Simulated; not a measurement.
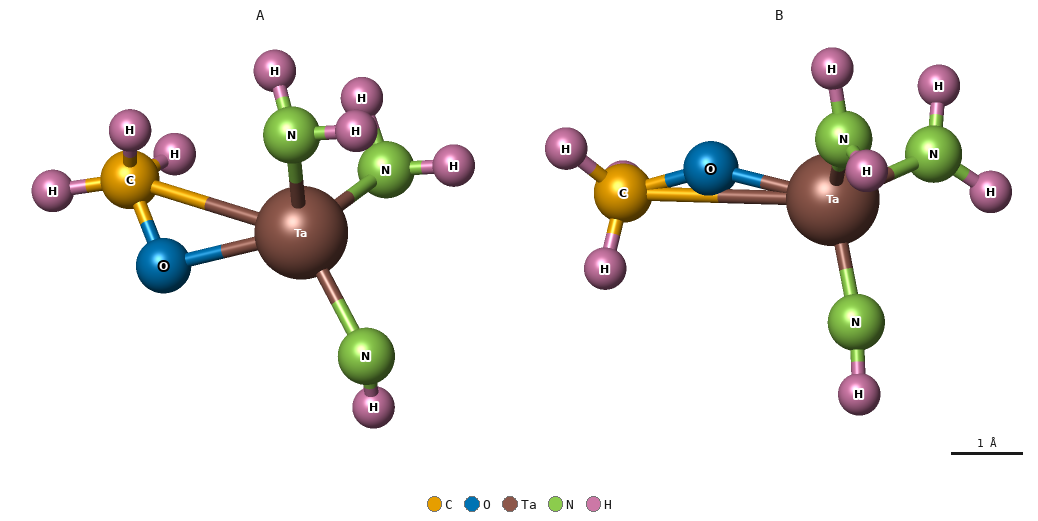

Two geometries of CH8N3OTa (coarse preliminary run), drawn at one scale. One is the start of a relaxation, the other its converged end. A ball-and-stick model, seen at a tilt.

Theory: RKS PBE-D4/def2-SVP. Settings: force threshold 0.03 eV/Å; at most 200 steps.

Q: Which of the two is the end point?

A: Structure B is the relaxed one. The start comes from a force field. The O atom moves most after the best rigid fit: 1.43 Å. By element the largest moves are O 1.43 Å, H 1.33 Å, N 0.74 Å, Ta 0.51 Å, C 0.42 Å. Some distances before and after: C–Ta 2.843 → 3.232 Å, N–Ta 2.046 → 1.790 Å, O–Ta 2.144 → 1.924 Å, N–Ta 2.198 → 2.007 Å. Bond angles that change, for instance: Ta–N–H 120.6° → 170.9°, C–O–Ta 104.5° → 152.8°, Ta–N–H 106.1° → 126.7°. After 14 accepted moves (15 points after the start) the energy has fallen by 76.5 kcal/mol. The largest force component goes from 6.6 to 0.017 eV/Å. The line search rejected the trial step at point 13 of the run, counted from 0.

Run time: the run behind this (14 atoms in its input) took 21 s of wall time on 4 threads of Intel Xeon 6975P-C. Launch command: `dft run in.yaml --threads 4 --pin off --events-out ev --progress --plain --max-ram 11315MiB`. The host was shared, and the program was a development build.
